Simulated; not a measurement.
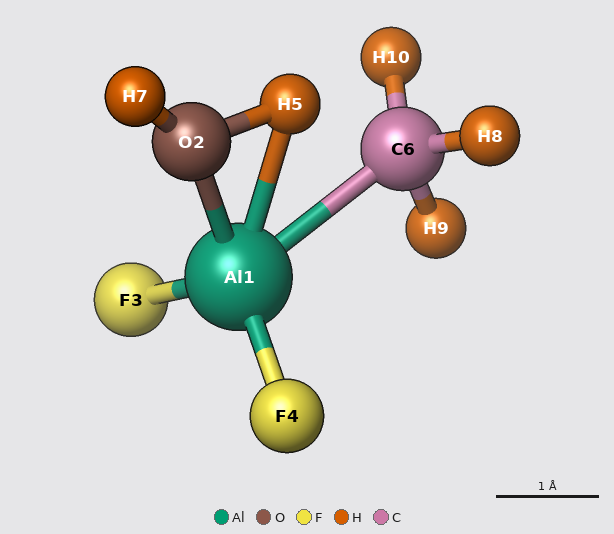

The picture comes from a calculation with the program.

Numbered structure. Geometry: start.

What are the angles Al1–O2–H5, Al1–O2–H7, Al1–H5–O2, Al1–C6–H8, Al1–C6–H10, O2–Al1–F3, O2–Al1–F4, O2–Al1–H5, F3–Al1–F4, F3–Al1–C6, F4–Al1–H5, H5–Al1–C6?

```json
{"angle": "Al1–O2–H5", "degrees": "75.4"}
{"angle": "Al1–O2–H7", "degrees": "154.9"}
{"angle": "Al1–H5–O2", "degrees": "67.2"}
{"angle": "Al1–C6–H8", "degrees": "121.4"}
{"angle": "Al1–C6–H10", "degrees": "122.9"}
{"angle": "O2–Al1–F3", "degrees": "113.2"}
{"angle": "O2–Al1–F4", "degrees": "113.3"}
{"angle": "O2–Al1–H5", "degrees": "37.4"}
{"angle": "F3–Al1–F4", "degrees": "116.5"}
{"angle": "F3–Al1–C6", "degrees": "112.8"}
{"angle": "F4–Al1–H5", "degrees": "122.1"}
{"angle": "H5–Al1–C6", "degrees": "46.5"}
```

Time and hardware: the PBE0-D4/def2-SVP run behind this (10 atoms in its input) took 86 s of wall time on 4 threads of AMD EPYC. The host was shared, and the program was a development build.
